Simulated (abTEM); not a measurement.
# Atom columns of Mg₂Si along [001]: a STEM simulation

Mg₂Si (space group Fm3̄m, No. 225), a = 6.360 Å. Multislice simulation (abTEM) with 100 keV electrons focused to a probe of 21 mrad half-angle, through 38 Å of crystal along [001], with the atoms at rest. The potential is that of free atoms plus the change by bonding from a density by PBE in GPAW (a 450 eV cutoff and 6 × 6 × 6 k-points). The annular bright-field detector collects from 10 to 21 mrad. Columns that are equal by symmetry are averaged. Symbols in the lower left quarter mark the atom columns.

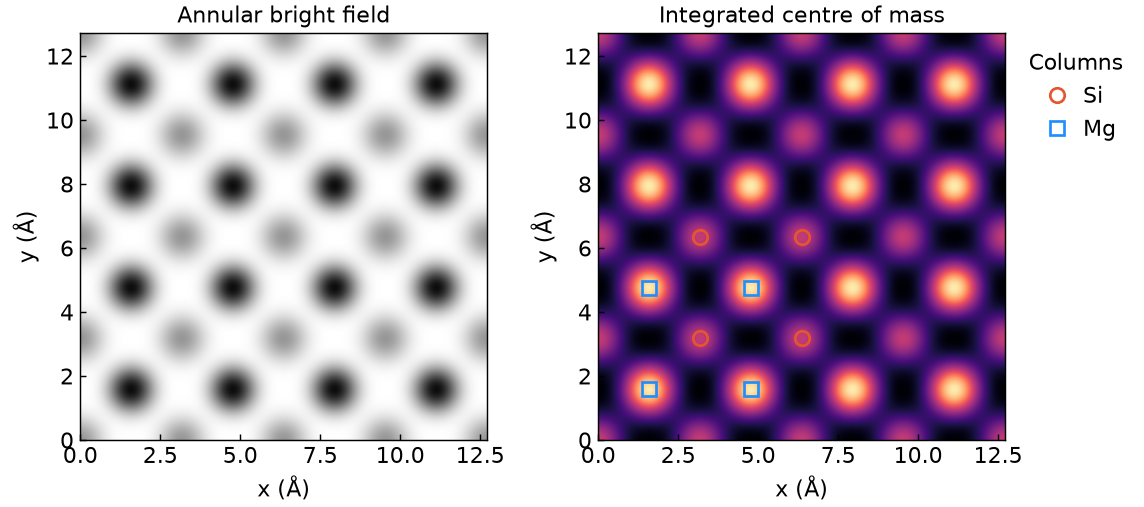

In the annular bright field atoms are dark: the Mg column lies about 26 % under the open gap and Si about 11 %. The integrated centre-of-mass signal is built from the deflection of the beam and is bright on the atoms; here the Mg column is the brightest and Si the faintest of the columns. In the length of one repeat the Mg column holds two atoms and the Si column one.

Measured cost: 13 s on 1 thread of Arm Neoverse N1, shared host (abTEM, STEM image, Mg2Si).
